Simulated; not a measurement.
```xyz
9
charge 0, multiplicity 1
F     2.9934   -0.6509   -0.3445
B     0.1384   -0.0099    0.3767
B    -1.4613   -0.1619    0.2085
Si    1.4773   -0.9994   -0.7457
H     0.5859    0.7287    1.2119
H    -2.0915    0.5367   -0.5364
H     1.3137   -0.6462   -2.1819
H     1.3102   -2.4691   -0.5837
H    -2.0856   -0.9885    0.8148
```

What structure does this define?

It has 9 atoms: 2 boron, 1 fluorine, 5 hydrogen and 1 silicon (B₂FH₅Si). This geometry has Cs symmetry. Coordination: 2 B trigonal planar; 1 Si tetrahedral.

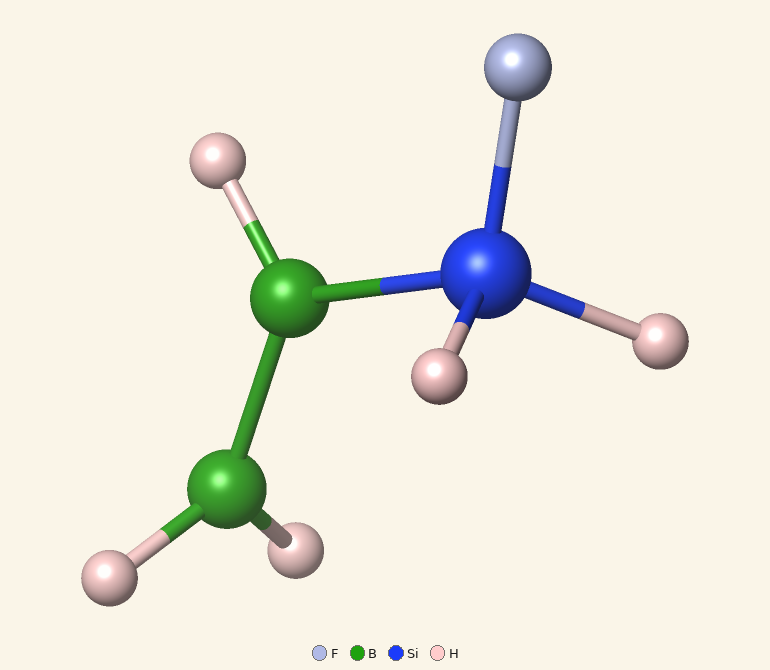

The picture comes from a calculation with the program.

Timing: the wB97M-V/def2-TZVPP run behind this (9 atoms in its input) needed 9.5 s (wall time) on 2 threads of Arm Neoverse V1. The host was shared with other jobs. The program was a development build.
